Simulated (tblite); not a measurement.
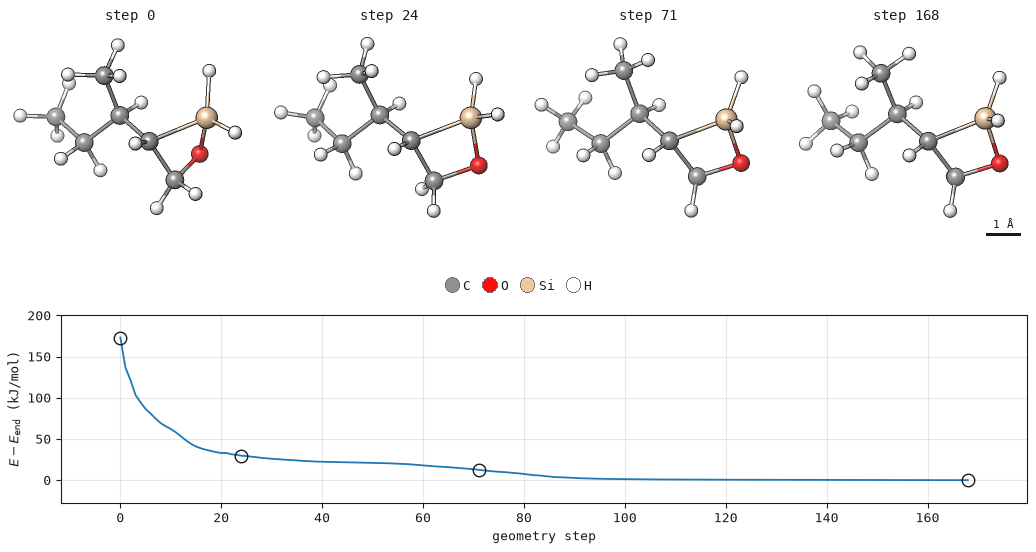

Frames of a relaxation of C6H14OSi, marked on the history of the run. Style: ball-and-stick. Shown at a tilt.

Computed with tblite 0.8.0, GFN2-xTB geometry optimisation, gas phase. 

### Describe the path.

The atom that moves furthest after the best rigid fit is an H atom (1.46 Å). By element the largest moves are H 1.46 Å, O 1.17 Å, Si 0.46 Å, C 0.34 Å. Among the contacts that change: C–O 1.375 → 1.433 Å, O–Si 1.701 → 1.654 Å, C–C 1.489 → 1.535 Å, C–Si 1.875 → 1.915 Å. Among the angles between lasting bonds that change: C–C–Si 108.5° → 120.1°, C–O–Si 88.0° → 97.0°, O–C–H 116.9° → 108.8°. Among other motions, torsion angles change about C–C by about 55°, C–O by about 55°, C–C by about 50°. Over 168 geometry steps the energy falls by 173.2 kJ/mol. Cost: 2.5 s on 1 thread of Arm Neoverse N1, with other jobs on the host. From step 0 to 24: the O atom moves most (0.95 Å), energy −143.6 kJ/mol. From step 24 to 71: H atoms move most (0.86 Å), energy −17.2 kJ/mol. From step 71 to 168: H atoms move most (0.70 Å), energy −12.5 kJ/mol.
